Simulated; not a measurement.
C2H6GaOP

```yaml
atoms:
  - { symbol: P, position_ang: [-0.7798, 2.0844, 2.1289] }
  - { symbol: Ga, position_ang: [-0.1239, 0.5413, 0.5046] }
  - { symbol: C, position_ang: [0.9473, -0.9863, -0.2441] }
  - { symbol: C, position_ang: [0.2446, -0.6083, -1.5718] }
  - { symbol: O, position_ang: [-0.5943, 0.5158, -1.2710] }
  - { symbol: H, position_ang: [-2.1517, 1.9958, 1.7319] }
  - { symbol: H, position_ang: [-0.9008, 1.0753, 3.1364] }
  - { symbol: H, position_ang: [2.0394, -0.8489, -0.2386] }
  - { symbol: H, position_ang: [0.7096, -1.9872, 0.1467] }
  - { symbol: H, position_ang: [0.9748, -0.3373, -2.3585] }
  - { symbol: H, position_ang: [-0.3651, -1.4445, -1.9645] }
```

The calculation used RKS B3LYP/def2-SVP.

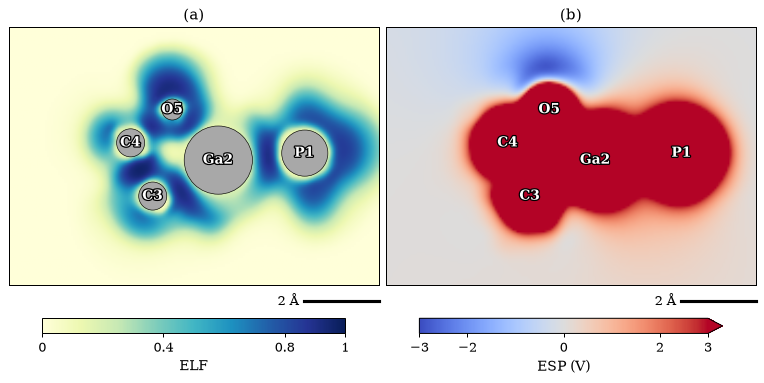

Figure 1. (a) ELF; (b) electrostatic potential on the plane of atoms C3, C4 and O5. Grey discs cover the atomic cores in the ELF map.

What does the map show?

Answer. Atoms in the plane: P, Ga, C and O.
C–O (1.43 Å): the ELF peaks at about 0.90 between the atoms, as expected for a polar covalent bond.
C–C (1.55 Å): the ELF peaks at about 0.95 between the atoms; localised, covalent bonding.
Ga–O (1.84 Å): the ELF peaks at about 0.85 in the valence shell of O, 0.6 Å from its nucleus, and is about 0.25 at the midpoint.
C–Ga (2.01 Å): the ELF peaks at about 0.90 in the valence shell of C, 0.7 Å from its nucleus, and is about 0.55 at the midpoint.
Ga–P (2.33 Å): the ELF peaks at about 0.90 in the valence shell of P, 1.0 Å from its nucleus, and is about 0.80 at the midpoint.
The ELF also peaks beside P1 and O5, away from the bonds: lone-pair regions.
In this plane, outside the dense part of the molecule, the potential is most negative (−2.8 V) near O5.

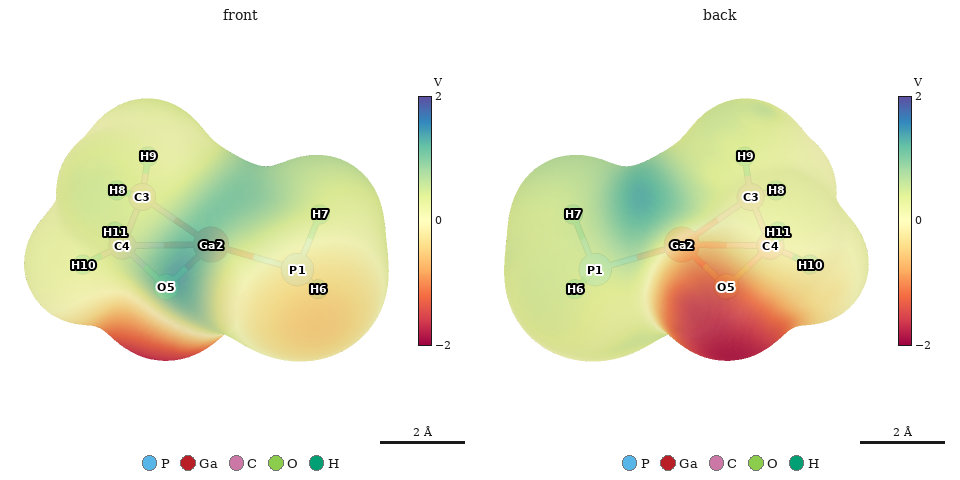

Figure 2. The electrostatic potential painted on the density surface at 0.001 e/bohr³, seen from the front and from behind; the colour scale runs from red (negative) to blue (positive).

Describe the electrostatic potential map.

Answer. The most negative region (about −1.8 V, or −42 kcal/mol for a unit charge) lies over O5, the most positive (about +1.3 V, or +30 kcal/mol for a unit charge) over Ga2. O5 is a likely acceptor of a hydrogen bond.

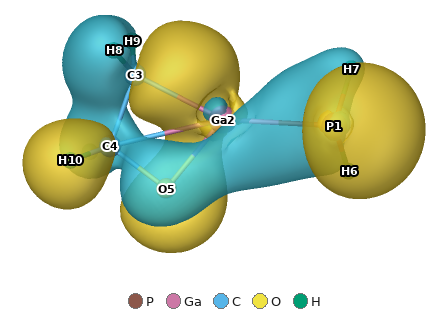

Figure 3. The HOMO at ±0.06 Å⁻³ᐟ² (yellow and cyan are the two phases), seen across its widest extent.

What is the character of this orbital?

Answer. It lies mainly on O5 (about 30 %), P1 (about 20 %), C3 (about 15 %), Ga2 (about 15 %) and C4 (about 5 %). Its energy is −6.90 eV.

Run time: the B3LYP/def2-SVP relaxation behind this (11 atoms in its input) took 36 s of wall time on 2 threads of Intel Xeon Platinum 8488C (Sapphire Rapids), with a peak memory of 0.34 GiB. Command: `dft run input.yaml --threads 2 --pin off --max-ram 3072MiB --backend cpu --events-out ev --progress --plain --runs-dir out`. The host was shared, so the time is rough. The program was a development build.
